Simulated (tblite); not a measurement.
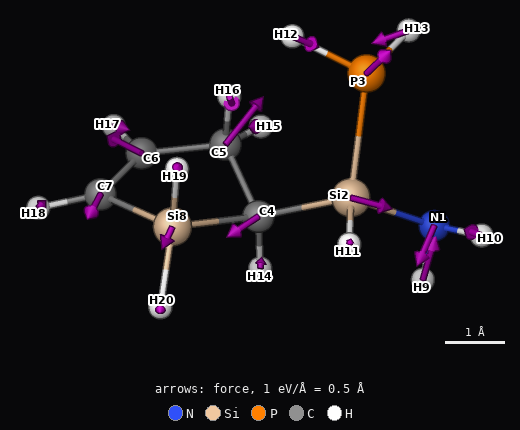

Starting geometry of C₄H₁₂NPSi₂ with the computed forces as purple arrows. Style: ball-and-stick. Shown from a free direction.

These are results of GFN2-xTB geometry optimisation, gas phase in tblite, not measurements. 

What follows when this structure is relaxed?

Answer. It isn't relaxed: the largest force vector, on C5, is 2.24 eV/Å. The final displacements have little in common with the starting forces (cosine between the two patterns 0.21). The largest move after the best rigid fit is that of H16, 1.21 Å. Largest moves by element: H 1.21 Å, C 0.51 Å, P 0.37 Å, N 0.34 Å, Si 0.16 Å. Near-neighbour distances that change, for instance: N1–Si2 1.797 → 1.728 Å, P3–H12 1.447 → 1.380 Å, N1–H9 1.062 → 1.007 Å, P3–H13 1.436 → 1.381 Å. Among the angles between lasting bonds that change: H12–P3–H13 111.4° → 92.4°, Si2–P3–H12 111.6° → 95.1°, Si2–P3–H13 111.8° → 95.6°. Among other motions, torsion angles change about C4–C5 by about 30°, C5–C6 by about 30°, N1–Si2 by about 25°. Over 154 geometry steps the energy falls by 1.331 eV. The run took 1.6 s on 1 thread of Arm Neoverse V1, with other jobs on the host.
